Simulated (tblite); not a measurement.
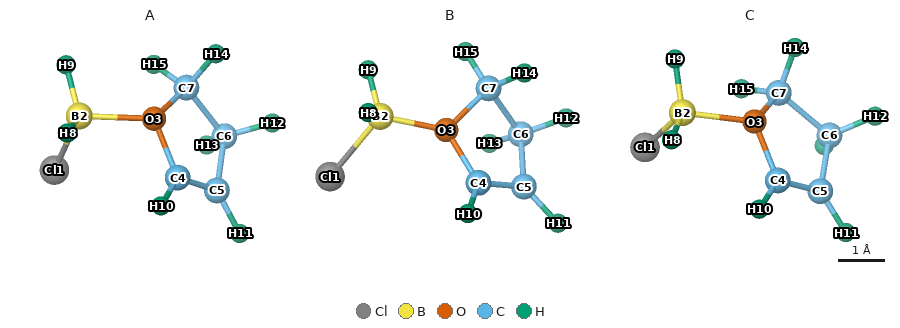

3 geometries from one relaxation of C4H8BClO, in shuffled order. Style: ball-and-stick. Shown at a tilt.

Computed with GFN2-xTB geometry optimisation, gas phase (tblite 0.8.0). 

Q: Order the frames from highest to lowest energy.

A: B, A, C. They are steps 0, 44, 102, at +19.4 kcal/mol, +1.40 kcal/mol relative to the last. The energy falls by 19.4 kcal/mol in 102 geometry steps. The atom that moves furthest after the best rigid fit is H14 (1.13 Å). By element the largest moves are H 1.13 Å, Cl 0.83 Å, C 0.39 Å, O 0.37 Å, B 0.34 Å. Some distances before and after: B2–O3 1.490 → 1.610 Å, C4–H10 1.098 → 1.073 Å, C5–H11 1.094 → 1.071 Å, Cl1–B2 1.853 → 1.831 Å. Bond angles that change, for instance: B2–O3–C4 129.0° → 117.8°, O3–C4–H10 124.7° → 115.6°, C6–C7–H14 104.8° → 113.8°. Among other motions, torsion angles change about C6–C7 by about 55°, C5–C6 by about 35°.

Run time: the GFN2-xTB geometry optimisation behind this (15 atoms in its input) took 1.1 s of wall time on one thread of Arm Neoverse N1, with a peak memory of 0.18 GiB. The host was shared with other jobs.
